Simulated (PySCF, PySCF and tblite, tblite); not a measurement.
# C7H7FO: conformers and averaged spectra, part 2 of 2

PySCF and tblite. Atoms count from 0. The steps go on from the part before.

### 8 Couplings, conformer 2: B3LYP/pcJ-1+6-31G*

The job: settings as JSON, then the geometry in Å.

```
{"job": {"xc": "B3LYP", "basis": {"default": "6-31G*", "H": "pcJ-1", "F": "pcJ-1"}, "nuclei": ["H", "F", "P", "Si", "B"], "kind": "j"}, "charge": 0, "multiplicity": 1}
C     -3.147032     0.011995    -0.070532
C     -2.114765     0.802547     0.144753
F     -1.801306     1.761607    -0.756034
C     -1.173884     0.776150     1.315034
C      0.109621     0.236068     0.913766
C      1.158711    -0.190806     0.506187
C      2.428546    -0.727126     0.094079
C      2.739794    -0.444775    -1.353600
O      3.154587    -1.335462     0.841435
H     -3.411099    -0.756402     0.630610
H     -3.752928     0.114800    -0.952633
H     -1.018775     1.797647     1.677461
H     -1.595901     0.169479     2.117950
H      3.698831    -0.880480    -1.621158
H      2.763751     0.631470    -1.515682
H      1.954251    -0.859004    -1.983046
```

What it wrote:

```text
coarse grid: 14120 points
cycle   1  E = -445.7862703810  dE =  1.408e+00  |g| = 9.912e-01  |ddm| = 3.986e+00
cycle   2  E = -445.1198349656  dE =  6.664e-01  |g| = 2.027e+00  |ddm| = 4.265e+00
cycle   3  E = -445.9618853395  dE = -8.421e-01  |g| = 3.324e-01  |ddm| = 3.482e+00
cycle   4  E = -445.9865364409  dE = -2.465e-02  |g| = 1.087e-01  |ddm| = 4.419e-01
cycle   5  E = -445.9881681495  dE = -1.632e-03  |g| = 5.704e-02  |ddm| = 1.229e-01
cycle   6  E = -445.9888461191  dE = -6.780e-04  |g| = 2.079e-02  |ddm| = 5.692e-02
cycle   7  E = -445.9889475275  dE = -1.014e-04  |g| = 6.223e-03  |ddm| = 1.889e-02
cycle   8  E = -445.9889548682  dE = -7.341e-06  |g| = 1.712e-03  |ddm| = 6.818e-03
final grid: 138872 points
cycle   9  E = -445.9343880455  dE = -6.069e-05  |g| = 8.021e-03  |ddm| = 4.035e-02
cycle  10  E = -445.9343565011  dE =  3.154e-05  |g| = 1.450e-02  |ddm| = 2.030e-02
cycle  11  E = -445.9344014487  dE = -4.495e-05  |g| = 2.776e-03  |ddm| = 1.680e-02
cycle  12  E = -445.9344031599  dE = -1.711e-06  |g| = 5.310e-04  |ddm| = 3.214e-03
cycle  13  E = -445.9344032040  dE = -4.411e-08  |g| = 2.613e-04  |ddm| = 6.339e-04
cycle  14  E = -445.9344032160  dE = -1.204e-08  |g| = 1.277e-04  |ddm| = 2.800e-04
cycle  15  E = -445.9344032194  dE = -3.422e-09  |g| = 1.843e-05  |ddm| = 1.110e-04
cycle  16  E = -445.9344032195  dE = -6.821e-11  |g| = 4.498e-06  |ddm| = 3.080e-05
converged SCF energy = -445.9344032195

Indirect spin-spin couplings (Hz)
  i      j    bonds     total        FC       PSO       DSO        SD
  2 F    9 H    3     40.748    45.593    -3.276    -2.365     0.795
  2 F   10 H    3     14.278    19.389    -3.909    -0.271    -0.931
  2 F   11 H    3      6.164     5.492     1.026     0.093    -0.447
  2 F   12 H    3     30.808    32.748     0.019    -2.034     0.074
  2 F   13 H    7     -0.152    -0.017     0.320    -0.440    -0.015
  9 H   10 H    2     -5.215    -4.500     2.823    -3.538         -
  9 H   11 H    4     -1.507    -1.066     0.952    -1.394         -
  9 H   12 H    4      0.736     0.329    -1.023     1.429         -
  9 H   13 H    8     -0.180    -0.008     0.350    -0.523         -
  9 H   14 H    8     -0.155     0.002     0.300    -0.457         -
 10 H   11 H    4     -1.023    -0.462     1.225    -1.787         -
 10 H   12 H    4      0.376     0.999     1.040    -1.664         -
 11 H   12 H    2    -18.428   -18.107     1.888    -2.209         -
 11 H   13 H    6     -0.233     0.029     0.516    -0.778         -
 12 H   13 H    6      0.601     0.887     0.565    -0.851         -
 12 H   14 H    6      0.190     0.442     0.476    -0.728         -
 12 H   15 H    6     -0.386    -0.180     0.352    -0.558         -
 13 H   14 H    2    -13.593   -13.068     2.219    -2.744         -
 13 H   15 H    2    -13.318   -12.789     2.219    -2.749         -
 14 H   15 H    2    -20.092   -19.751     2.174    -2.514         -
```

Wall time 30 s (1 thread of AMD EPYC 7B13, shared host); peak memory 0.98 GiB.

Key values: HOMO -7.08 eV, LUMO -1.38 eV; dipole 2.81 D.

### 9 Boltzmann average: properties at WP04/pcSseg-1 in acetonitrile

The job: settings as JSON, then the geometry in Å.

```
{"job": {"study": "conf", "smiles": "C=C(F)CC#CC(C)=O", "search": {"seed": 3133, "n_embed": 60, "ff_keep": 14, "window": 3.0, "nmax": 6, "temps": [150, 200, 250, 298.15, 400], "t_ref": 298.15, "order": 0.001}, "level": {"nmr": {"xc": "WP04", "basis": "pcSseg-1", "solvent": "acetonitrile"}, "sp": {"xc": "PBE0", "basis": "def2-SVP", "solvent": "acetonitrile"}, "j": {"xc": "B3LYP", "basis": {"default": "6-31G*", "H": "pcJ-1", "F": "pcJ-1"}, "nuclei": ["H", "F", "P", "Si", "B"]}}, "kind": "conf"}, "charge": 0, "multiplicity": 1}
C      2.666214     0.946861    -0.274571
C      2.407263    -0.194804    -0.877415
F      3.354569    -0.791477    -1.642781
C      1.141491    -1.002425    -0.854474
C      0.105648    -0.402142    -0.049477
C     -0.777264     0.076235     0.615005
C     -1.780639     0.711730     1.426481
C     -3.075661    -0.057422     1.484613
O     -1.583325     1.757476     1.995623
H      1.921962     1.425288     0.333007
H      3.624005     1.423849    -0.376338
H      0.779812    -1.123146    -1.882586
H      1.367232    -2.004491    -0.470714
H     -3.473332    -0.177693     0.478460
H     -3.794292     0.470521     2.105859
H     -2.891282    -1.049419     1.893243
```

What it wrote:

```text
conformer  sym    E(xTB)   E(DFT)   G(298.15 K)  weight  dipole/D
    1     Cs      0.000    0.000    0.000   0.7630    3.837
    2     C1      0.736    1.159    0.693   0.2370    3.695

mean shielding (ppm) by class
class atoms           150 K      200 K      250 K   298.15 K      400 K
  0 C  0             75.648     75.474     75.271     75.088     74.787
  1 C  1               0.38      0.486       0.61      0.722      0.906
  2 F  2            280.518     280.37    280.198    280.043    279.788
  3 C  3            148.213    148.149    148.075    148.007    147.897
  4 C  4             79.835     79.705     79.554     79.418     79.193
  5 C  5              89.65     89.822     90.021     90.202     90.499
  6 C  6            -18.309    -18.303    -18.296    -18.289    -18.279
  7 C  7            138.266     138.25    138.231    138.214    138.186
  8 O  8           -280.572   -280.287   -279.955   -279.656   -279.162
  9 H  9             26.751     26.772     26.797      26.82     26.857
 10 H  10            26.832     26.839     26.847     26.855     26.867
 11 H  11,12         28.301     28.306     28.311     28.316     28.324
 12 H  13,14,15       29.47     29.471     29.472     29.473     29.474
```

The search (ETKDG and KDG, MMFF94s, GFN2-xTB) embedded 60 structures, kept 2 distinct ones after the force field and 2 after xTB; 2 were carried on (window 3.0 kcal/mol at the search's own energies). Energies: PBE0/def2-SVP in acetonitrile with D3(BJ).

The conformers at 298 K:

```csv
no.,group,mirror pair,ΔE xTB,ΔE DFT,ΔG,weight (%),μ (D),F2–C1–C3–C4 (°),"A, B, C (GHz)"
1,Cs,no,0.00,0.00,0.00,76.3,3.84,180,"4.77, 0.62, 0.55"
2,C1,yes,0.74,1.16,0.69,23.7,3.69,-73,"3.60, 0.68, 0.62"
```

Energies in kcal/mol. ΔG holds xTB vibrations and rotation, symmetry numbers and mirror pairs.

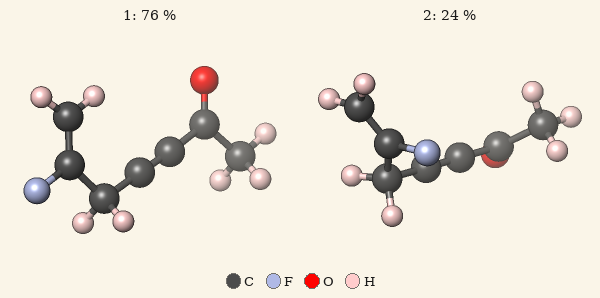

Conformers, most populated first.

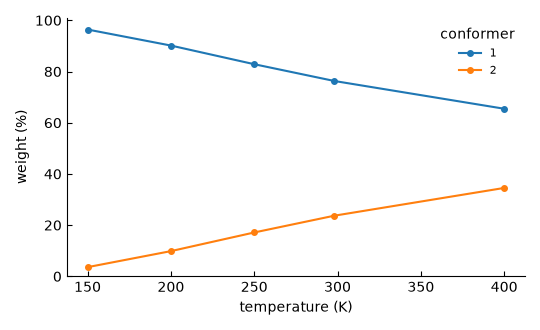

Weights against temperature.

Other ways of weighting, at the same temperature:

```csv
scheme,1,2,mean μ (D)
DFT free energy,76,24,3.80
"DFT energy, symmetry counted",78,22,3.81
DFT energy alone,88,12,3.82
"xTB energy, symmetry counted",63,37,3.79
xTB free energy,61,39,3.78
lowest conformer only,100,0,3.84
equal weights,50,50,3.77
```

Shifts against references run at the same level (¹H TMS 31.98, ¹³C TMS 175.9 ppm of shielding), by class of atoms, at 298 K:

```csv
atoms,environment,no. 1,no. 2,average
C6,carbonyl carbon of an ynone,194.2,194.1,194.2
C1,fully substituted alkene carbon bonded to F,175.6,173.9,175.2
C0,terminal =CH2 carbon,100.2,103.0,100.8
C4,alkyne carbon,96.0,98.1,96.5
C5,alkyne carbon,86.4,83.6,85.7
C7,methyl carbon α to a carbonyl,37.7,37.9,37.7
C3,allylic sp3 CH2,27.7,28.7,27.9
H9,hydrogen on a terminal =CH2 carbon,5.24,4.89,5.16
H10,hydrogen on a terminal =CH2 carbon,5.15,5.04,5.12
"H11, H12",hydrogen on an allylic sp3 CH2,3.68,3.60,3.66
"H13, H14, H15",hydrogen on a methyl carbon α to a carbonyl,2.51,2.49,2.50
F2,vinylic fluorine,280.6 (σ),278.2 (σ),280.0 (σ)
O8,ketone oxygen,-280.7 (σ),-276.2 (σ),-279.7 (σ)
```

Couplings (Hz, B3LYP/pcJ-1+6-31G*; one pair named for each class, the eight largest averages at most for each number of bonds), from conformers that hold 100 % of the weight:

```csv
pair,bonds,no. 1,no. 2,average
H11–H12,2,-24.3,-18.4,-22.9
H13–H14,2,-15.7,-15.7,-15.7
H9–H10,2,-5.5,-5.2,-5.5
F2–H9,3,43.6,40.8,42.9
F2–H10,3,15.8,14.3,15.4
F2–H11,3,-1.1,18.5,3.6
H9–H11,4,-2.6,-0.4,-2.1
H10–H11,4,-2.5,-0.3,-2.0
```

Effective distances for nuclear Overhauser effects, ⟨r⁻⁶⟩^(−1/6) as a mean over all pairs of two classes, so longer than the nearest pair where a class holds remote atoms (Å): H9···H10 1.84; H9···H11 3.23; H10···H11 4.05.

### 10 Results

The summary covers parts 1 to 2.

```
                                           quantity                                                value
                                         conformers  2; the first in weight is no. 1 (Cs), 76 % at 298 K
                            root-mean-square dipole                                               3.80 D
averaged ¹³C shifts (WP04/pcSseg-1 in acetonitrile)      194.2, 175.2, 100.8, 96.5, 85.7, 37.7, 27.9 ppm
 averaged ¹H shifts (WP04/pcSseg-1 in acetonitrile)                           5.16, 5.12, 3.66, 2.50 ppm
```

Conformer 1 leads with 76 % at 298 K, and its share goes from 96 % at 150 K to 65 % at 400 K. Among conformers over 5 %, H9 differs by 0.34 ppm, while the average moves by 0.11 ppm from 150 to 400 K. Among vicinal couplings, F2–H11 differs most between the conformers listed (-1.1 for no. 1, 18.5 for no. 2; average 3.6 Hz).
